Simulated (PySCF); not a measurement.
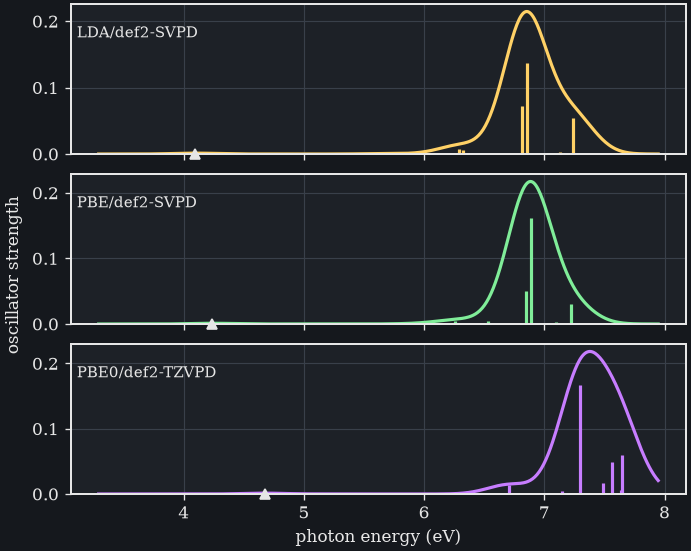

Vertical TDDFT spectra of C₃H₉Ga, SMILES CC[CH2][GaH2], singlet at one geometry and several levels (PySCF, at a PBE0-D3(BJ)/def2-SVP geometry (no frequency check)); sticks with Gaussians of 1/e half-width 0.25 eV, the triangle marks S1, which has the same leading orbital pair at all these levels. Only the lowest states were computed, so the high end is incomplete.

Order the levels by their S1 energy.

From lowest to highest: LDA/def2-SVPD 4.09 eV, PBE/def2-SVPD 4.24 eV, PBE0/def2-TZVPD 4.68 eV; a spread of 0.58 eV.

Caveats, for all or some of the runs: core orbitals are frozen in the response; one conformer of a flexible molecule; states above the negative HOMO energy depend on the basis.

Wall time of the runs with 13 atoms in the input: TDDFT PBE0/def2-TZVPD, 39 s; TDDFT LDA/def2-SVPD, 67 s; TDDFT PBE/def2-SVPD, 92 s. They ran on one thread of Arm Neoverse V1. Each time covers all that its run computed. The hosts were shared with other jobs.
